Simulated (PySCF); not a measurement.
## Electronic structure of C$_{2}$H$_{6}$As$_{2}$NiO$_{2}$ in real space

```xyz
13

Ni   -0.5682    0.0287   -0.3937
As   -0.4806   -0.0599    1.8924
H     0.2165   -1.1839    2.6430
H    -1.7601   -0.1370    2.7072
H     0.1383    1.0468    2.7316
As    1.6226    0.0090   -1.0464
H     2.5568   -1.1473   -0.7264
H     2.6186    1.0839   -0.6406
H     1.9767    0.0561   -2.5218
C    -1.3041    1.5522   -0.9031
O    -1.8093    2.5122   -1.2724
C    -1.3329   -1.4417   -1.0071
O    -1.8438   -2.3712   -1.4407
```

Geometry: PBE0-D3(BJ)/def2-SVP.

These are results of PySCF 2.14.0, B3LYP/def2-SVPD, SCF density, gas phase, not measurements.

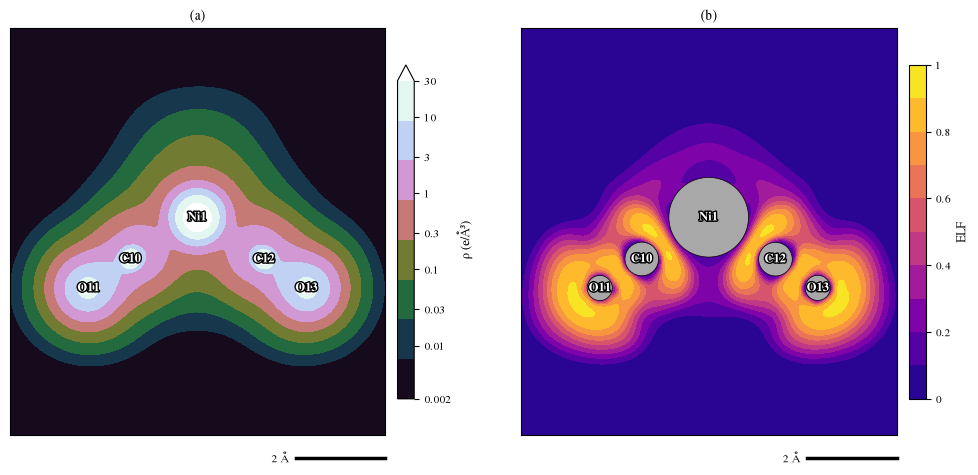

Figure 1. (a) electron density; (b) ELF on the plane of atoms C10, Ni1 and C12. Grey discs cover the atomic cores in the ELF map.

What do the fields say about this system?

The plane passes through Ni, C and O nuclei. C–O (1.15 Å): ρ at the midpoint is about 3.9 e/Å³; the ELF peaks at about 0.85 between the atoms: a short, multiple covalent bond. C–Ni (1.77 Å): the density is about 1 e/Å³ at the midpoint; the ELF peaks at about 0.90 in the valence shell of C, 0.6 Å from its nucleus, and is about 0.20 at the midpoint. The ELF also peaks beside O11 and O13, away from the bonds: lone-pair regions.

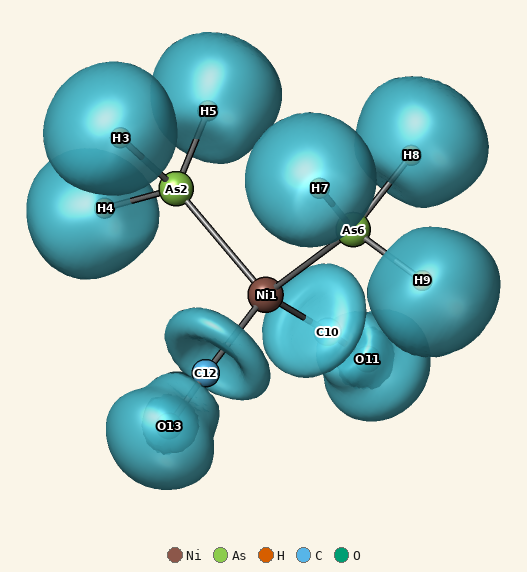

Figure 2. Isosurface of the electron localisation function at 0.75 (cyan), seen at an oblique angle. Only the valence region is drawn (cores and ρ < 0.01 e/Å³ removed).

Identify the bonds, lone pairs and shells in this picture.

The ELF exceeds this value in six regions around hydrogen nuclei, two lobes of the valence shell of C pointing towards Ni (polar bonds) and two regions on O in which the atom's valence shell and bonds are merged.

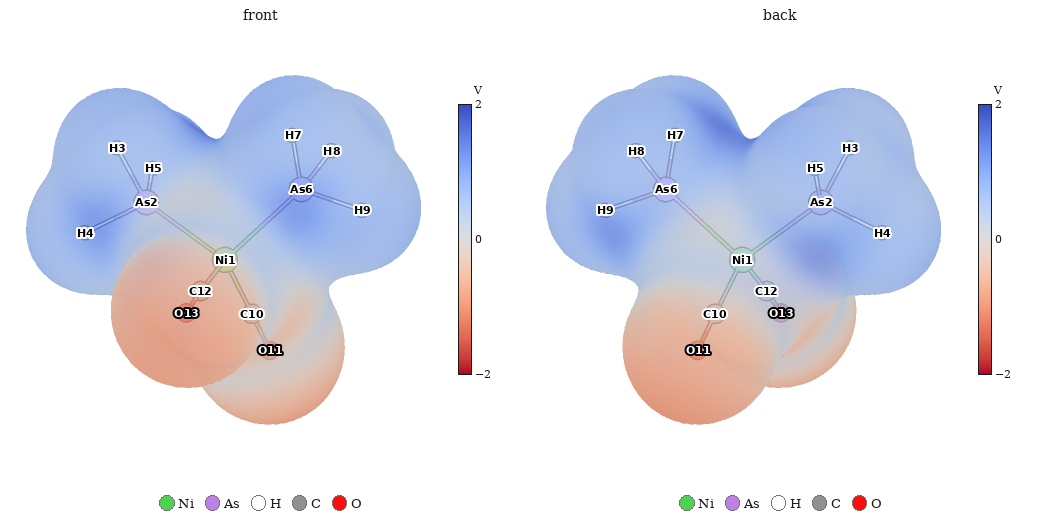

Figure 3. The molecular electrostatic potential painted on the density surface at 0.002 e/bohr³, seen from the front and from behind; red is negative and blue positive.

Where is the surface potential most negative and most positive?

The most negative region (about −0.9 V) lies over O11 and O13, the most positive (about +1.5 V) over As2 and As6.

What dipole moment does the calculation give?

Its dipole moment is 3.29 D.

Timing: the TDDFT B3LYP/def2-SVPD run behind this (13 atoms in its input) took 58 s on one thread of AMD EPYC 9B45, with a peak memory of 1.2 GiB. The host was shared, so the time is rough.
